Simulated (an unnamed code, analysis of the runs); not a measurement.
# Scatterers in a linear Cu chain, part 3 of 5

Aim: how strongly do single defects scatter electrons in this chain?

unnamed code; DFT PBE, plane waves, PAW; relaxation of a chain's period (the session's first sound run).

So far. Step 3 (Bands of the perfect wire): At the computed energy nearest the Fermi level there are 1 channel a spin, and the thermal average gives 1.10 G₀. Step 4 (Relaxation of the scattering region, spin collinear): The largest force component on a free atom ends at 0.014 eV/Å, under the limit of 0.03. Os ends nearest to Cu at 2.37 Å and Cu at 2.37 Å; its sphere holds +2.28 μB.

## (5) The open system, spin collinear

This step: DFT PBE, plane waves, PAW; transmission of a junction in a chain (unnamed code).

The cell is now read as a scatterer between two semi-infinite leads, named by two sites one period apart. The scattering states in its self-consistent potential are matched to the leads' states at each energy. One point across is taken, as for a wire in vacuum.

The input, input.yaml:

```yaml
crystal:
  lattice:
    - [7.5, 0.0, 0.0]
    - [0.0, 7.5, 0.0]
    - [0.0, 0.0, 30.1489504612]
  atoms:
    - { symbol: Cu, position: [0.5, 0.5, 0.0] }
    - { symbol: Cu, position: [0.5, 0.5, 0.076371967] }
    - { symbol: Cu, position: [0.5, 0.5, 0.152743934] }
    - { symbol: Cu, position: [0.5, 0.5, 0.229115901] }
    - { symbol: Cu, position: [0.5, 0.5, 0.3062303928], spin: 0.1 }
    - { symbol: Cu, position: [0.5, 0.5, 0.3829609711], spin: 0.3 }
    - { symbol: Os, position: [0.5, 0.5, 0.461558733], spin: 2.28 }
    - { symbol: Cu, position: [0.5, 0.5, 0.5401545021], spin: 0.3 }
    - { symbol: Cu, position: [0.5, 0.5, 0.6168829595], spin: 0.1 }
    - { symbol: Cu, position: [0.5, 0.5, 0.6939796516] }
    - { symbol: Cu, position: [0.5, 0.5, 0.770884099] }
    - { symbol: Cu, position: [0.5, 0.5, 0.847256066] }
    - { symbol: Cu, position: [0.5, 0.5, 0.923628033] }
magnetization:
  spin_polarized: true
kpoints:
  mp_grid: { grid: [1, 1, 4] }
scf:
  occupations: { method: fermi_dirac, width: 0.05 }
hamiltonian:
  xc: pbe
output:
  transmission:
    e_range: [-2, 2]
    de: 0.035
    kmesh: [1, 1]
    reduced_basis: true
    leads: [[12, 0]]
  dos: { projected: true, e_range: [-4, 3] }
  write_potential: true
  write_density: true
  volumetric_format: npy
  elf: true
```

Started as:

```sh
dft run input.yaml --threads 4 --pin off --max-ram 8192MiB --backend cpu --events-out ev --progress --plain --runs-dir out
```

Numbers of over 12 decimals in the logs are rounded to 6 here.

The program printed:

```text
[...]
Crystal: 13 atoms, lattice volume = 1695.878 Å³
Basis set: ecut = 420 eV, 33213 PW (Γ)
Bands: 149, of which v1, the nominal top of the filled ones, is band 122 counted from 1 (121 counted from 0)
Symmetry: 8 space group operations
[...]
k-points: 3 of 4 (time reversal used)
[...]
Starting moments: Σ|m| = 3.08 μB on 5 of 13 sites
[...]
SCF iter   1: F=—  HF=-90859.114540 eV  |F-HF|=—  |Δ(HF+E_count)|=         —  Δρ=3.28e-2 (↑2.32e-2 ↓3.28e-2)  dr2=3.70e1  dr2_m=9.71e-1  M=3.566 μB ∫|m|=3.999 μB  β_m=0.30  ethr=3.10e-3  ⟨swp⟩=7.0  Hψ=3765  notcnv=0  defer=7
[...]
SCF iter  26: F=-90856.751911 eV  HF=-90856.751911 eV  |F-HF|=5.70e-9  |Δ(HF+E_count)|=   1.34e-9  Δρ=3.51e-7 (↑2.25e-7 ↓3.51e-7)  dr2=6.60e-9  dr2_m=4.23e-10  M=4.391 μB ∫|m|=4.536 μB  ethr=1.28e-11  ⟨swp⟩=11.5  Hψ=4056  notcnv=0
SCF 1 converged in 26 iterations: F = -90856.751911 eV  dr2 = 6.60e-9
[...]
transmission: 76 of 456 steps passed
transmission: 114 of 456 steps passed
[...]
transmission: 456 of 456 steps passed
WARN: The output density's exchange-correlation potential varies sharply where the density is thin. Do not read a vacuum level from v_tot or v_xc, or from such a field of the output density. On a cell that repeats whose density bears no net charge and no dipole along the vacuum's axis use v_es (v_loc + v_h of the components); under efield.dipole_correction with no amplitude use v_es + v_field, which holds any externa [...]
SCF converged after 26 iterations
Magnetization: 4.3910 μB (124.1955 up, 119.8045 down)
Absolute magnetization: 4.5404 μB (∫|ρ↑−ρ↓|, with the PAW one-centre terms)
[...]
Per-site moments (μB) at R_I (Å): [(0.017456, 0.949796), (0.017545, 0.949796), (0.022154, 0.949796), (0.035014, 0.949796), (0.090345, 0.954255), (0.298210, 0.954255), (2.266009, 0.977452), (0.298310, 0.954229), (0.090519, 0.954229), (0.034932, 0.956418), (0.021667, 0.949796), (0.017388, 0.949796), (0.017369, 0.949796)]
Free energy (F): -90856.751911 eV
[...]
Internal energy: -90856.587388 eV  (E = F + TS)
E sigma→0 (E₀):  -90856.669650 eV
Entropy (-TS):   -0.164523 eV (-12.656 meV/atom)
Fermi energy:    -3.032766 eV
[...]
--- Band table (eV; the first three rows and the last of 6) ---
  k-point 0 ↑: bands = [... 118 lower, -3.3216, -3.3216, -3.3216, -3.2091, -3.1702, -3.1702, -2.7347, -2.6749, ... 23 higher]
  k-point 1 ↑: bands = [... 118 lower, -3.3192, -3.3168, -3.3168, -3.2090, -3.1715, -3.1715, -2.9763, -2.3838, ... 23 higher]
  k-point 2 ↑: bands = [... 118 lower, -3.3123, -3.3123, -3.2182, -3.2086, -3.1727, -3.1727, -3.1725, -2.0487, ... 23 higher]
  k-point 2 ↓: bands = [... 118 lower, -3.1366, -3.1366, -3.0747, -2.8578, -2.8578, -2.8545, -2.4026, -1.9637, ... 23 higher]
--- Transmission ---
  basis      : 497 plane waves across, 38 finite elements along
  points     : 1, standing for a mesh of 1 x 1
[...]
crystal 0  : Cu1, at the sites [12, 0], period 2.3025 Å, over 16.12 Å; its Hamiltonian steps by up to 7.7 meV
[...]
filled         : 44.3 meV over the level at which it is neutral
    channels       : 1.000000e0 up, 1.000000e0 down
[...]
junction   : crystal 0 to crystal 0, 0.45 to 28.30 Å
    transmission   : 9.708875e-1 up, 9.994706e-1 down
    error estimate : 4.271823e-5 up, 4.892643e-5 down from the reduction of the transverse basis, at the most 8.721602e-3 at -1.720000 eV
    conductance    : 1.3588e14 S/m² at 300 K (1.3750e14 on every other energy)
    error estimate : 1.2 % from the energy spacing and 0.0 % from band edges of the leads and from resonances (wavevectors taken as independent; lower de), 0.0 % from the reduction of the transverse basis, 0.2 % from the steps of its leads' Hamiltonians or their offsets (lay more layers), 0.8 % from the distance to neutral
    resistance     : 7.1658e-4 Ω µm² beyond half of each lead's own
```

Elapsed: 85 s, on 4 threads of Intel Xeon 6975P-C (Granite Rapids), shared host; peak memory 4.5 GiB; 5.1 min of CPU time.

Numbers from this step:

```
energy at zero smearing                                       : -90856.6696 eV
total moment                                                  : 4.391 μB
absolute moment                                               : 4.540 μB
transmission at the energy nearest the Fermi level, spin up   : 0.9709
transmission at the energy nearest the Fermi level, spin down : 0.9995
channels at the energy nearest the Fermi level, spin up       : 1
channels at the energy nearest the Fermi level, spin down     : 1
step of the lead's Hamiltonian                                : 7.7 meV
conductance of the junction                                   : 0.9865 G₀
```

Transmission against energy, zero at the Fermi level:

```tsv
energy (eV)	spin up	spin down
-2.000	0.560	0.655
-1.790	0.377	0.555
-1.720	2.17	0.00458
-1.615	1.95	0.210
-1.405	2.58	0.255
-1.335	2.92	0.290
-1.195	2.59	0.809
-0.985	1.77	1.13
-0.845	1.38	1.21
-0.810	1.31	1.21
-0.600	1.07	1.17
-0.390	0.990	1.12
-0.215	0.976	1.11
-0.005	0.971	0.999
0.205	0.974	0.964
0.415	0.977	1.000
0.590	0.980	1.000
0.800	0.984	0.999
1.010	0.988	0.999
1.185	0.991	1.000
1.395	0.995	1.000
1.605	0.997	1.000
1.815	0.999	1.000
```

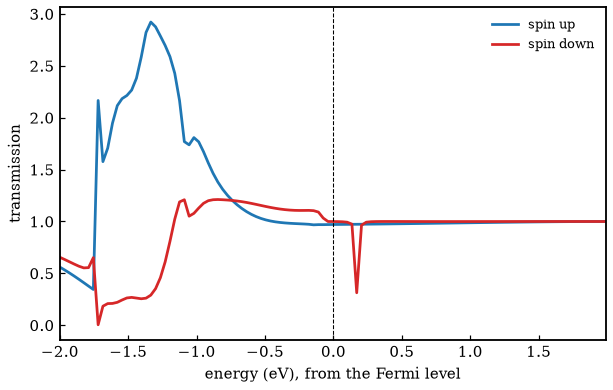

Transmission against energy.

The open channels of the lead by energy, zero at the Fermi level:

```tsv
energy (eV)	spin up	spin down
-2.0000	1	1
-1.7550	1	1
-1.5100	3	3
-1.2650	3	3
-0.9850	4	4
-0.7400	6	6
-0.4950	6	6
-0.2500	4	4
-0.0050	1	1
0.2400	1	1
0.4850	1	1
0.7650	1	1
1.0100	1	1
1.2550	1	1
1.5000	1	1
1.7450	1	1
```

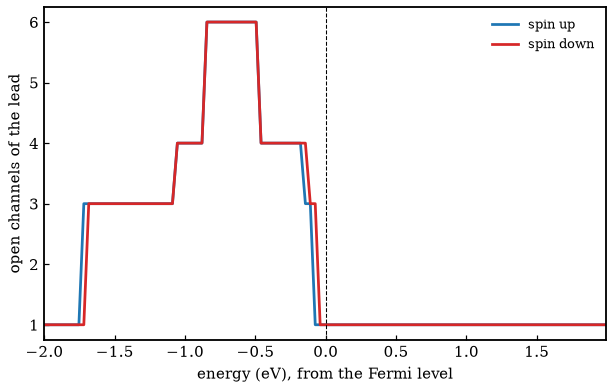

Open channels of the lead against energy.

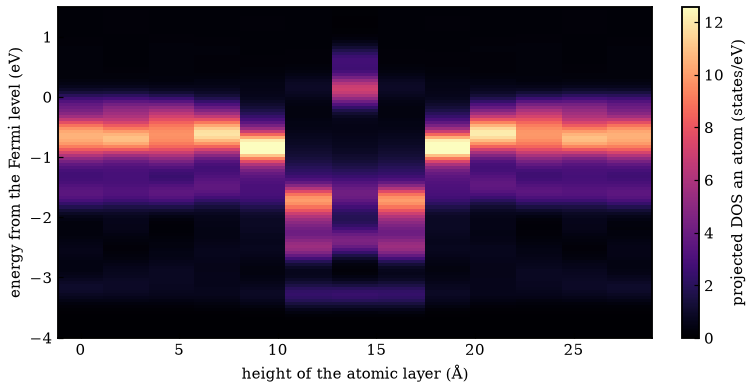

Projected DOS an atom over height of the atomic layer and energy from the Fermi level. Layers: Cu Cu Cu Cu Cu Cu Os Cu Cu Cu Cu Cu Cu (hydrogen named only where alone); broadened by a Gaussian of 0.15 eV, since few k-points sample the long cell.

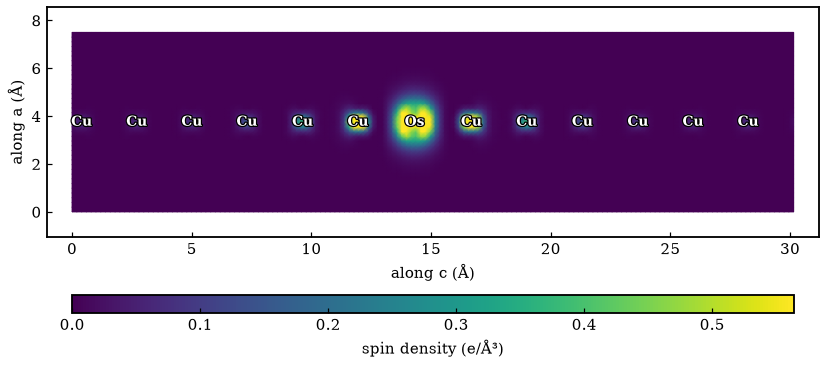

Spin density in the ca plane at fractional y = 0.500, with atoms of Cu and Os within 0.2 Å of it.

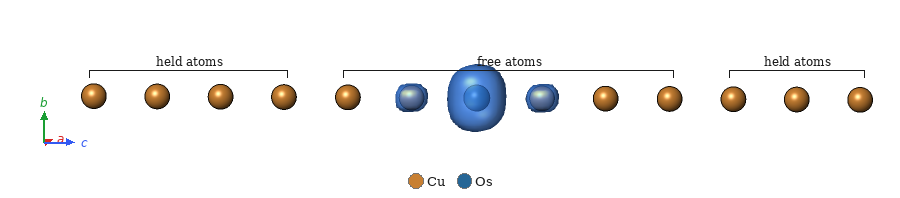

Surface of spin density = 0.11 e/Å³, which holds about 70 % of the integral of its size.

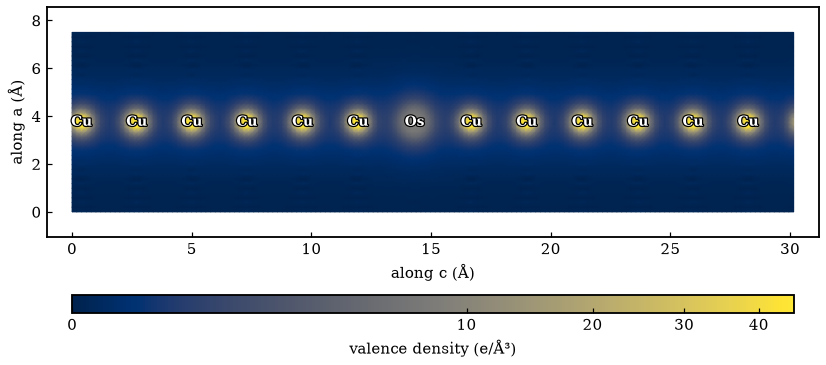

Valence density in the ca plane at fractional y = 0.500, with atoms of Cu and Os within 0.2 Å of it. It is the smooth field of the valence electrons, not physical close to the nuclei. The colour scale is stretched toward low values.

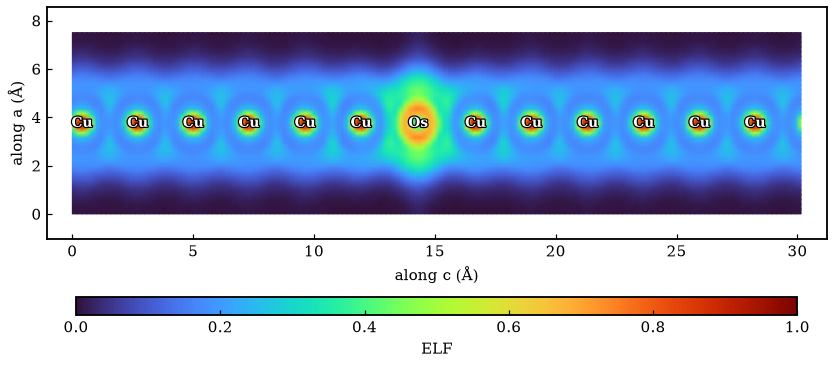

ELF in the ca plane at fractional y = 0.500, with atoms of Cu and Os within 0.2 Å of it. It is the smooth field of the valence electrons, not physical close to the nuclei.

By hand: the program gives 1.3588 × 10^14 S/m² over the cell's cross-section of 56.25 Å² = 5.625 × 10^-19 m², so one cell conducts 7.643 × 10^-5 S. Divided by G0 = 2e²/h = 7.748 × 10^-5 S this is 0.986 G0, a resistance of 13.1 kΩ.

The conductance is 0.986 G₀, with 1 spin-up and 1 spin-down channels open in the lead. The lead's Hamiltonian steps by 7.7 meV, which the program lets pass, though it counts in the error estimate.

## (6) Landauer integrals

This step: Landauer integrals over the computed T(E), interpolated linearly between its energies (analysis of the runs above).

Conductance and thermopower are moments of T(E) over the thermal window; sliding the window along E stands for a gate that leaves T(E) rigid.

Numbers from this step:

| Property | Result |
| --- | --- |
| conductance at 300 K, interpolated from T(E) | 0.9867 G₀ |
| thermopower at 300 K | 1.306 μV/K |
| Lorenz number over L0 | 0.9990 |
| spin polarisation of the transmission | -1.442 % |

T(E) held rigid; rough near sharp steps of T(E). The conductance at 300 K by shift of the leads' level:

```tsv
shift of the leads' level (eV)	conductance at 300 K (G₀)
-1.50	1.25
-1.25	1.64
-1.00	1.44
-0.75	1.21
-0.50	1.08
-0.25	1.04
0.00	0.987
0.25	0.961
0.50	0.989
0.75	0.991
1.00	0.994
1.25	0.996
1.50	0.998
```

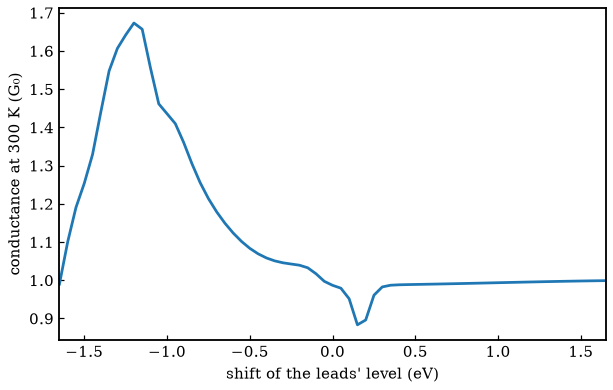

Conductance at 300 K against shift of the leads' level.

T(E) held rigid; rough near sharp steps of T(E). Thermopower at 300 K against shift of the leads' level:

```tsv
shift of the leads' level (eV)	thermopower at 300 K (μV/K)
-1.6	-13.8
-1.4	-11.4
-1.2	-0.932
-1.0	2.43
-0.8	5.34
-0.6	3.10
-0.4	1.28
-0.2	0.681
0.0	1.31
0.2	-8.32
0.4	-0.141
0.6	-0.0613
0.8	-0.0703
1.0	-0.0734
1.2	-0.0694
1.4	-0.0591
1.6	-0.0434
```

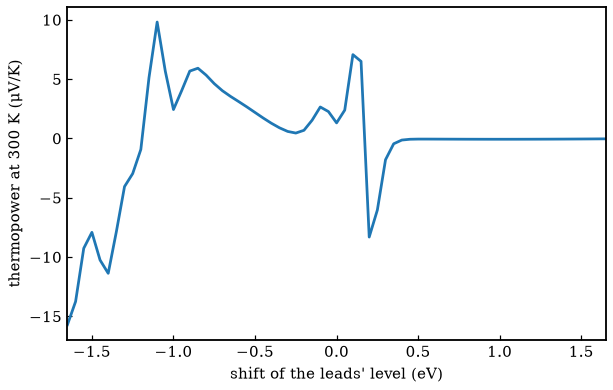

Thermopower at 300 K against shift of the leads' level.

The two levels move by half the bias each and T(E) is held rigid. Table of current from the zero-bias T(E) by bias:

```tsv
bias (V)	current from the zero-bias T(E) (μA)
0.000	0
0.100	7.65
0.200	15.3
0.300	22.8
0.400	30.2
0.500	37.9
0.600	45.7
0.700	53.6
0.800	61.5
0.900	69.4
1.000	77.4
1.100	85.5
1.200	93.6
1.300	102
1.400	110
1.500	119
1.600	127
1.700	136
1.800	145
1.900	154
2.000	164
```

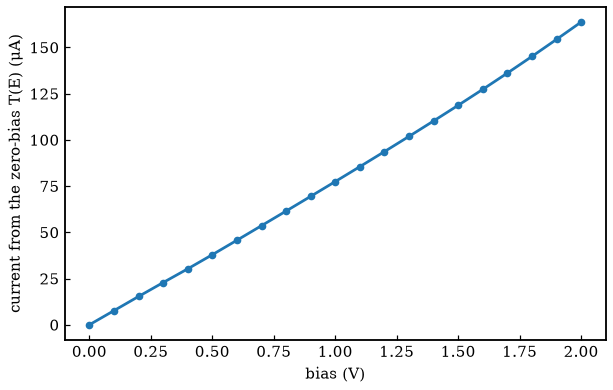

Current from the zero-bias T(E) against bias.

By hand, Mott's formula: S = −(π²k²T/3e) d ln T/dE, and π²k²T/3e = 7.33 μV/K × eV at 300 K. The computed T is 2.00 at -0.075 eV and 1.97 at +0.065 eV (both spins added), so d ln T/dE ≈ -0.120 per eV and S ≈ 0.881 μV/K, against 1.31 from the integrals.

The thermopower is 1.31 μV/K. The Lorenz ratio is 1.00, where the Wiedemann-Franz law gives 1. Moving the level by up to 0.1 eV either way gives 1.3 to 7.1 μV/K.

(Continued in part 4 of 5.)

[Logs are printed without paths, hosts, clocks, repeated set-up lines and the standing remarks that a program may print on its own settings, such as how far it seeks lower states.]

[Hosts, paths, dates, database ids (printed as entryN), source tags and the programs' standing remarks are cut or masked in the printed files.]
